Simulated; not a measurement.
# Calculations on SnH5O3Cl

### Relaxation

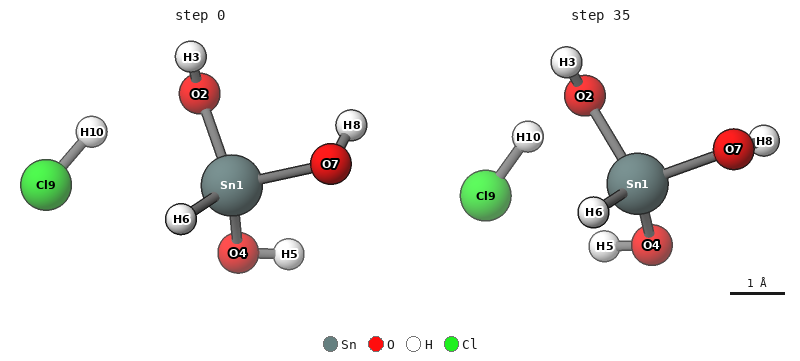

The structure of SnH$_{5}$O$_{3}$Cl before (left) and after (right) a relaxation, at one scale.

A ball-and-stick model, seen at a tilt.

The run was meant to prepare an end point of a later path (reaction) calculation, from a guessed geometry; whether the relaxed structure still is that end point isn't judged here.

Computed with an electronic-structure code, RKS PBE/def2-SVP. (no spin polarisation; force threshold 0.03 eV/Å; at most 50 steps)

Describe what moved and what it gained.

Answer. The largest move after the best rigid fit is that of H5, 1.57 Å. By element the largest moves are H 1.57 Å, Cl 1.03 Å, O 0.31 Å, Sn 0.19 Å. Near-neighbour distances that change, for instance: O2–H10 2.201 → 1.452 Å, Sn1–Cl9 3.611 → 3.408 Å, Sn1–O2 1.986 → 2.082 Å, Cl9–H10 1.340 → 1.417 Å. Bond angles that change, for instance: O4–Sn1–H6 112.6° → 123.2°, O2–Sn1–H6 117.0° → 110.2°, O2–Sn1–O4 104.1° → 101.3°. Among other motions, groups turn about Sn1–O4 by about 150°, Sn1–O7 by about 45°. Over 32 accepted moves (35 points after the start) the energy falls by 34.7 kJ/mol. Largest force component: 0.88 eV/Å at the start, 0.028 eV/Å at the end. The line search rejected the trial steps at points 10, 13, 19 of the run, counted from 0.

Limits of the set-up: the start holds two separate molecules, 2.2 Å apart at their closest, whose relative position is a soft coordinate and is computed without a dispersion correction.

### Relaxation

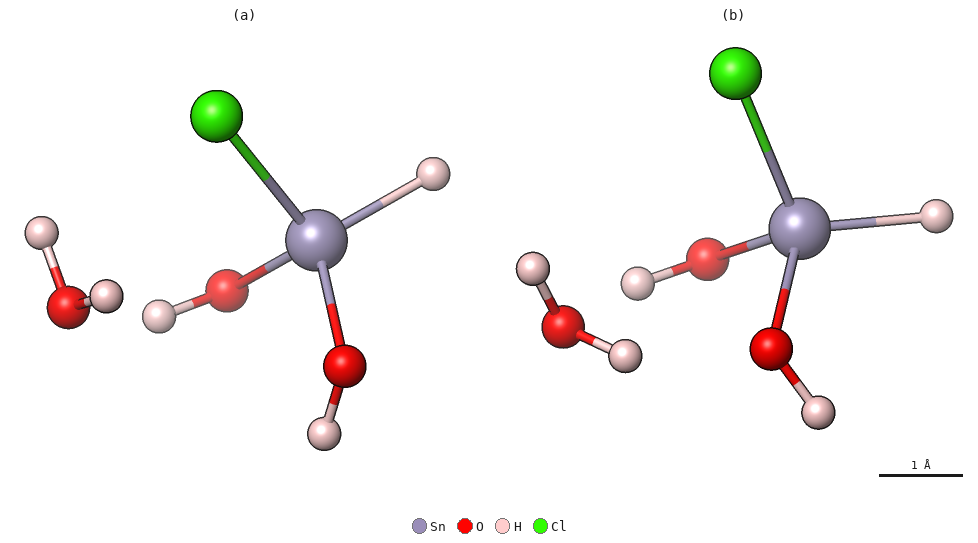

The structure of SnH5O3Cl before (left) and after (right) a relaxation, at one scale.

A ball-and-stick model, seen face on.

The run was meant to prepare an end point of a later path (reaction) calculation, from a guessed geometry; whether the relaxed structure still is that end point isn't judged here.

Level of theory: RKS PBE/def2-SVP. Settings: no spin polarisation; force threshold 0.03 eV/Å; at most 50 steps.

Q: Summarise the run.

A: The atom that moves furthest after the best rigid fit is an H atom (0.93 Å). By element the largest moves are H 0.93 Å, O 0.79 Å, Cl 0.69 Å, Sn 0.16 Å. Some distances before and after: Cl–Sn 2.407 → 2.368 Å, O–Sn 2.005 → 2.036 Å, O–Sn 1.989 → 1.981 Å, H–O 0.991 → 0.998 Å. Bond angles that change, for instance: H–Sn–Cl 107.7° → 111.8°, H–O–H 100.1° → 103.6°, Sn–O–H 107.7° → 110.8°. Among other motions, groups turn about O–Sn by about 75°, O–Sn by about 20°. Over 20 accepted moves (22 points after the start) the energy falls by 20.4 kJ/mol. The largest force component goes from 0.42 to 0.014 eV/Å. The line search rejected the trial steps at points 7, 14 of the run, counted from 0.

### Path

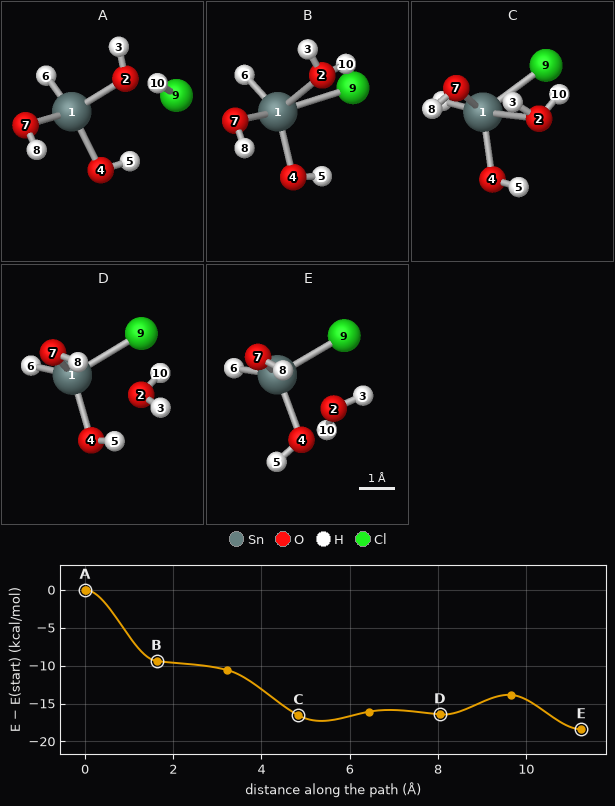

NEB run on SnH5O3Cl. Images are numbered from 0 (start) to 8 (end). Frames A to E are images 0, 2, 4, 6, 8. The picture is a ball-and-stick view, seen at a tilt.

Level of theory: RKS PBE/def2-SVP. Settings: 7 movable images; climbing image; force threshold 0.05 eV/Å; iteration limit 60; starting path through a guess of the saddle point.

> Describe the mechanism and the energy profile.

No barrier shows: the energy is highest at the start, and the end lies 18.4 kcal/mol below the start. The path has more than one stage, and so few images may leave a stage unresolved. Breaking: Cl9–H10 (1.42 → 3.70 Å), Sn1–O2 (2.08 → 3.14 Å). Forming: O2–H10 (1.45 → 0.99 Å), Sn1–Cl9 (3.41 → 2.37 Å). The band converged in 39 iterations. The largest component of the band force went from 150 to 0.033 eV/Å.

The run took 4.9 min on 4 threads of Arm Neoverse V2, on a shared host, peak memory 0.17 GiB.
